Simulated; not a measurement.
AlH3 (charge −1): geometry relaxation

AlH3, charge −1, multiplicity 2, computed with r2SCAN/def2-SVP, UKS.

The geometry comes from this level: PBE0-D4/def2-TZVP. Figures and captions count atoms from 1; the log counts them from 0 in places.

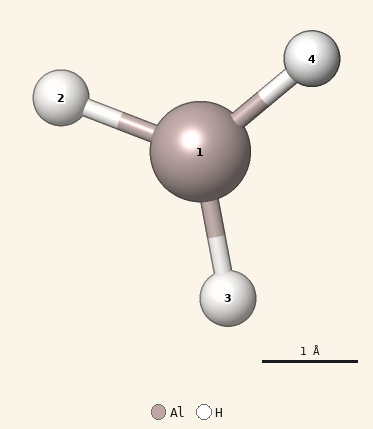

Figure 1. The starting structure (ball-and-stick view, seen at a tilt; atoms are numbered from 1 in the order of the input). Sticks mark near contacts. Bond lengths as drawn: Al–H 1.59 Å.

Input
```yaml
crystal:
  periodic: [false, false, false]
  atoms:
    - {symbol: Al, position_ang: [0.013700, -0.014800, -0.005100]}
    - {symbol: H, position_ang: [0.633200, 0.670900, 1.283600]}
    - {symbol: H, position_ang: [-1.340800, -0.832000, 0.105100]}
    - {symbol: H, position_ang: [0.749400, 0.115700, -1.403900]}
basis:
  gaussian:
    orbitals: def2-SVP
hamiltonian:
  xc: {name: r2SCAN}
total_charge: -1
relax: {}
magnetization:
  spin_polarized: true
  initial_magnetization: 1
```

Hardware: 1 thread of Arm Neoverse V1, 24 GiB of memory available, shared host.

Launched with:
```bash
dft run input.yaml --threads 1 --pin off --max-ram 3480MiB --events-out events.jsonl --progress --plain --runs-dir runs
```

Output
```
The last accepted step is kept in runs//last_step.txt (removed where the run ends without a failure and the disk answers)
Functional definition: r2SCAN
  name "r2SCAN"
  parameter k0 = 0.174
  parameter k1 = 0.065
  parameter a1 = 4.9479
  exchange = r2scan_x(k0 = k0, k1 = k1, a1 = a1)
  correlation = r2scan_c
367 factors; their error is unknown
mean field evaluation 1: about -6641.6131 eV, gradient 6.3e0 eV
mean field evaluation 2: about -6641.8846 eV, gradient 2.9e0 eV
mean field evaluation 4: about -6641.9564 eV, gradient 1.4e-1 eV
mean field evaluation 8: about -6641.9403 eV, gradient 2.6e-3 eV
mean field -6641.94032219 eV, -244.0868047715 hartree, gradient 4.6e-5 eV, S^2 0.758929; 0 other end points of the search recorded, 0 dependent functions left out
the calculation of the forces begins
reference -6641.94033413 eV, -244.0868052103 hartree; 9, 8 occupied and 24, 25 virtual orbitals, 367 factors
relax step   1: F+E_penalty+E_count = -6641.94032219 eV  Δ(F+E_penalty+E_count) = +0.000e0 eV  max|allowed force component| = 4.076e-1 eV/Å  Δτ_max = 0.0000 Å  (26 SCF iters, accepted)
these checks for a lower state are left out or cut short: starts, cluster_reference, orbital_swaps, neighbouring_geometries, increment
367 factors; their error is unknown
mean field evaluation 16: about -6641.9639 eV, gradient 3.0e-2 eV
mean field -6641.96387349 eV, -244.0876702661 hartree, gradient 1.6e-5 eV, S^2 0.759373; 0 other end points of the search recorded, 0 dependent functions left out
the calculation of the forces begins
reference -6641.96388541 eV, -244.0876707042 hartree; 9, 8 occupied and 24, 25 virtual orbitals, 367 factors
relax step   2: F+E_penalty+E_count = -6641.96387349 eV  Δ(F+E_penalty+E_count) = -2.355e-2 eV  max|allowed force component| = 7.310e-2 eV/Å  Δτ_max = 0.0292 Å  (30 SCF iters, accepted)
these checks for a lower state are left out or cut short: starts, cluster_reference, orbital_swaps, neighbouring_geometries, increment
367 factors; their error is unknown
mean field -6641.96473122 eV, -244.0877017870 hartree, gradient 1.7e-5 eV, S^2 0.759482; 0 other end points of the search recorded, 0 dependent functions left out
the calculation of the forces begins
reference -6641.96474314 eV, -244.0877022248 hartree; 9, 8 occupied and 24, 25 virtual orbitals, 367 factors
relax step   3: F+E_penalty+E_count = -6641.96473122 eV  Δ(F+E_penalty+E_count) = -8.577e-4 eV  max|allowed force component| = 4.541e-3 eV/Å  Δτ_max = 0.0069 Å  (25 SCF iters, accepted)
these checks for a lower state are left out or cut short: starts, cluster_reference, orbital_swaps, neighbouring_geometries, increment
367 factors; their error is unknown
mean field evaluation 32: about -6641.9647 eV, gradient 7.0e-6 eV
mean field -6641.96474907 eV, -244.0877024428 hartree, gradient 7.0e-6 eV, S^2 0.759483; 0 other end points of the search recorded, 0 dependent functions left out
the calculation of the forces begins
reference -6641.96476098 eV, -244.0877028807 hartree; 9, 8 occupied and 24, 25 virtual orbitals, 367 factors
relax step   4: F+E_penalty+E_count = -6641.96474907 eV  Δ(F+E_penalty+E_count) = -1.785e-5 eV  max|allowed force component| = 9.834e-3 eV/Å  Δτ_max = 0.0016 Å  (26 SCF iters, accepted)
these checks for a lower state are left out or cut short: starts, cluster_reference, orbital_swaps, neighbouring_geometries, increment
367 factors; their error is unknown
mean field -6641.96483055 eV, -244.0877054374 hartree, gradient 1.4e-5 eV, S^2 0.759481; 0 other end points of the search recorded, 0 dependent functions left out
the calculation of the forces begins
reference -6641.96484247 eV, -244.0877058754 hartree; 9, 8 occupied and 24, 25 virtual orbitals, 367 factors
relax step   5: F+E_penalty+E_count = -6641.96483055 eV  Δ(F+E_penalty+E_count) = -8.149e-5 eV  max|allowed force component| = 2.101e-2 eV/Å  Δτ_max = 0.0033 Å  (25 SCF iters, accepted)
these checks for a lower state are left out or cut short: starts, cluster_reference, orbital_swaps, neighbouring_geometries, increment
367 factors; their error is unknown
mean field -6642.05244810 eV, -244.0909253229 hartree, gradient 2.7e-5 eV, S^2 0.756499; 0 other end points of the search recorded, 0 dependent functions left out
the calculation of the forces begins
reference -6642.05246027 eV, -244.0909257702 hartree; 9, 8 occupied and 24, 25 virtual orbitals, 367 factors
relax step   6: F+E_penalty+E_count = -6642.05244810 eV  Δ(F+E_penalty+E_count) = -8.762e-2 eV  max|allowed force component| = 3.703e-1 eV/Å  Δτ_max = 0.2000 Å  (31 SCF iters, accepted)
these checks for a lower state are left out or cut short: starts, cluster_reference, orbital_swaps, neighbouring_geometries, increment
367 factors; their error is unknown
mean field -6642.07533685 eV, -244.0917664688 hartree, gradient 1.2e-5 eV, S^2 0.755790; 0 other end points of the search recorded, 0 dependent functions left out
the calculation of the forces begins
reference -6642.07534911 eV, -244.0917669194 hartree; 9, 8 occupied and 24, 25 virtual orbitals, 367 factors
relax step   7: F+E_penalty+E_count = -6642.07533685 eV  Δ(F+E_penalty+E_count) = -2.289e-2 eV  max|allowed force component| = 3.824e-1 eV/Å  Δτ_max = 0.0301 Å  (29 SCF iters, accepted)
these checks for a lower state are left out or cut short: starts, cluster_reference, orbital_swaps, neighbouring_geometries, increment
367 factors; their error is unknown
mean field -6642.11398341 eV, -244.0931867037 hartree, gradient 1.3e-5 eV, S^2 0.752921; 0 other end points of the search recorded, 0 dependent functions left out
the calculation of the forces begins
reference -6642.11399561 eV, -244.0931871523 hartree; 9, 8 occupied and 24, 25 virtual orbitals, 367 factors
relax step   8: F+E_penalty+E_count = -6642.11398341 eV  Δ(F+E_penalty+E_count) = -3.865e-2 eV  max|allowed force component| = 3.094e-1 eV/Å  Δτ_max = 0.1907 Å  (29 SCF iters, accepted)
these checks for a lower state are left out or cut short: starts, cluster_reference, orbital_swaps, neighbouring_geometries, increment
367 factors; their error is unknown
mean field evaluation 64: about -6642.1260 eV, gradient 2.7e-5 eV
mean field -6642.12597670 eV, -244.0936274491 hartree, gradient 1.6e-5 eV, S^2 0.753484; 0 other end points of the search recorded, 0 dependent functions left out
the calculation of the forces begins
reference -6642.12598895 eV, -244.0936278991 hartree; 9, 8 occupied and 24, 25 virtual orbitals, 367 factors
relax step   9: F+E_penalty+E_count = -6642.12597670 eV  Δ(F+E_penalty+E_count) = -1.199e-2 eV  max|allowed force component| = 5.228e-3 eV/Å  Δτ_max = 0.0533 Å  (27 SCF iters, accepted)
```

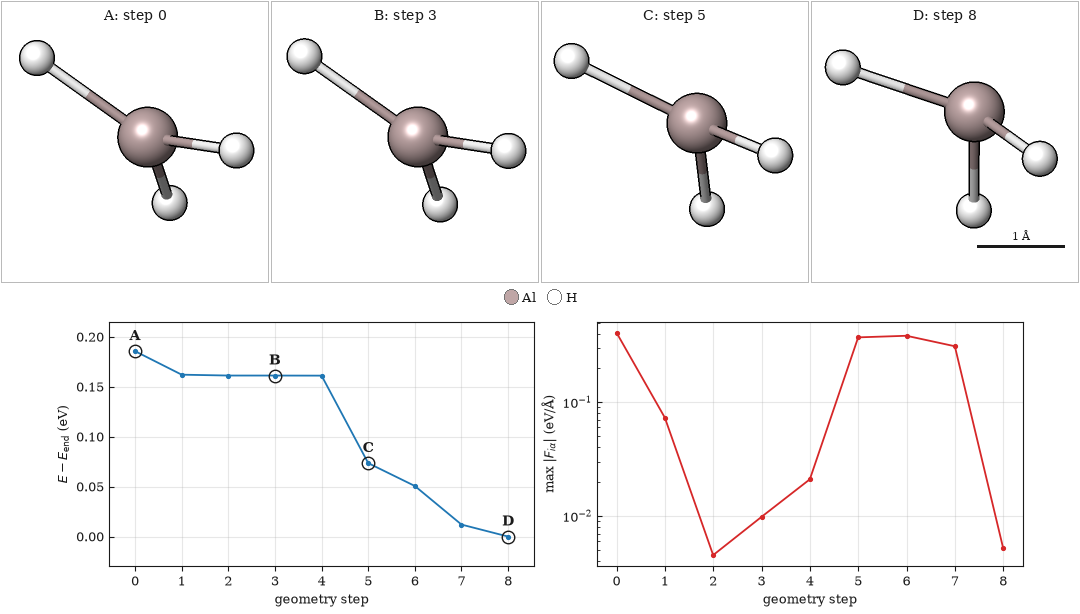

Figure 2. Frames of the relaxation (ball-and-stick view, seen at an oblique angle) above the curves, on which the letters mark them (the first geometry is step 0 here and step 1 in the log).

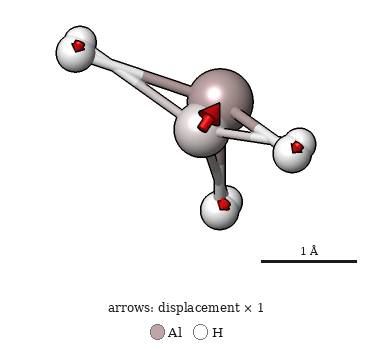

Figure 3. Start (faint) and end (solid) with the displacements as red arrows, at true length (ball-and-stick view, seen at an oblique angle). The two geometries are laid on each other by the best rigid fit. Over 8 geometry steps the energy falls by 0.186 eV. The largest force component goes from 0.41 to 0.0052 eV/Å. The atom that moves furthest after the best rigid fit is Al1 (0.37 Å). Largest moves by element: Al 0.37 Å, H 0.13 Å. Among the contacts that change: Al1–H2 1.586 → 1.644 Å. Among the angles that change: H2–Al1–H3 120.0° → 111.2°. (Atoms are counted from 1 in the order of the input.)

```
367 factors; their error is unknown
mean field -6642.12597670 eV, -244.0936274491 hartree, gradient 1.6e-5 eV, S^2 0.753484; 1 other end points of the search recorded, 0 dependent functions left out
the calculation of the forces begins
reference -6642.12598895 eV, -244.0936278991 hartree; 9, 8 occupied and 24, 25 virtual orbitals, 367 factors
Total energy: -6642.12598895 eV, -244.0936278991 hartree
Atom 0 at    -0.179823     0.296273    -0.077869 Å, force     0.001642    -0.001986     0.001131 eV/Å
Atom 1 at     0.690177     0.558840     1.292166 Å, force     0.001691     0.003343     0.004381 eV/Å
Atom 2 at    -1.260017    -0.925837     0.128170 Å, force    -0.005118    -0.002235    -0.000283 eV/Å
Atom 3 at     0.805164     0.010524    -1.362767 Å, force     0.001785     0.000879    -0.005228 eV/Å
Dipole moment:    -0.007639     0.012152    -0.002964 e Å
```

Trajectory as extended XYZ (Å, eV, eV/Å), 9 frames, from step=1 to step=9
```
4
Properties=species:S:1:pos:R:3:forces:R:3 step=1 energy=-6641.94032
Al    0.0137   -0.0148   -0.0051    0.0000   0.0015  -0.0010
H     0.6332    0.6709    1.2836    0.1809   0.1998   0.3762
H    -1.3408   -0.8320    0.1051   -0.3956  -0.2391   0.0324
H     0.7494    0.1157   -1.4039    0.2147   0.0378  -0.4076
4
Properties=species:S:1:pos:R:3:forces:R:3 step=2 energy=-6641.96387
Al    0.0136   -0.0146   -0.0052   -0.0011   0.0021  -0.0007
H     0.6446    0.6834    1.3073    0.0330   0.0354   0.0679
H    -1.3657   -0.8471    0.1072   -0.0708  -0.0436   0.0059
H     0.7630    0.1181   -1.4296    0.0389   0.0061  -0.0731
4
Properties=species:S:1:pos:R:3:forces:R:3 step=3 energy=-6641.96473
Al    0.0132   -0.0139   -0.0053   -0.0029   0.0045  -0.0012
H     0.6474    0.6862    1.3129    0.0011  -0.0014   0.0006
H    -1.3714   -0.8508    0.1077    0.0007  -0.0017   0.0004
H     0.7663    0.1184   -1.4356    0.0011  -0.0015   0.0002
4
Properties=species:S:1:pos:R:3:forces:R:3 step=4 energy=-6641.96475
Al    0.0124   -0.0126   -0.0056   -0.0061   0.0098  -0.0023
H     0.6477    0.6858    1.3131    0.0018  -0.0035   0.0003
H    -1.3712   -0.8513    0.1078    0.0026  -0.0030   0.0007
H     0.7666    0.1180   -1.4355    0.0017  -0.0033   0.0013
4
Properties=species:S:1:pos:R:3:forces:R:3 step=5 energy=-6641.96483
Al    0.0107   -0.0099   -0.0063   -0.0131   0.0210  -0.0049
H     0.6483    0.6849    1.3133    0.0038  -0.0076   0.0006
H    -1.3706   -0.8522    0.1080    0.0055  -0.0063   0.0016
H     0.7672    0.1171   -1.4353    0.0038  -0.0071   0.0028
4
Properties=species:S:1:pos:R:3:forces:R:3 step=6 energy=-6642.05245
Al   -0.0929    0.1567   -0.0452   -0.2304   0.3703  -0.0863
H     0.6819    0.6283    1.3243    0.0154  -0.1914  -0.0989
H    -1.3340   -0.9065    0.1208    0.2111  -0.0424   0.0179
H     0.8006    0.0613   -1.4202    0.0039  -0.1364   0.1674
4
Properties=species:S:1:pos:R:3:forces:R:3 step=7 energy=-6642.07534
Al   -0.1086    0.1818   -0.0511   -0.2369   0.3824  -0.0877
H     0.6806    0.6127    1.3127    0.0664  -0.1410   0.0034
H    -1.3146   -0.9063    0.1217    0.1060  -0.1113   0.0272
H     0.7981    0.0516   -1.4035    0.0645  -0.1301   0.0571
4
Properties=species:S:1:pos:R:3:forces:R:3 step=8 energy=-6642.11398
Al   -0.2073    0.3407   -0.0880    0.1921  -0.3094   0.0721
H     0.6963    0.5407    1.2893   -0.0932   0.0708  -0.0845
H    -1.2438   -0.9365    0.1307   -0.0011   0.1413  -0.0286
H     0.8103   -0.0052   -1.3522   -0.0978   0.0973   0.0411
4
Properties=species:S:1:pos:R:3:forces:R:3 step=9 energy=-6642.12598
Al   -0.1798    0.2963   -0.0779    0.0016  -0.0020   0.0011
H     0.6902    0.5588    1.2922    0.0017   0.0033   0.0044
H    -1.2600   -0.9258    0.1282   -0.0051  -0.0022  -0.0003
H     0.8052    0.0105   -1.3628    0.0018   0.0009  -0.0052
```

Key numbers

| quantity | value |
| --- | --- |
| outcome | converged |
| total energy | −244.093628 hartree |
| basis functions | 33 |
| largest force | 0.006 eV/Å |
| ⟨S²⟩ | 0.753 |
| SCF solution under orbital rotations | stable |
| wall time | 15 s |
| peak memory | 0.11 GiB |
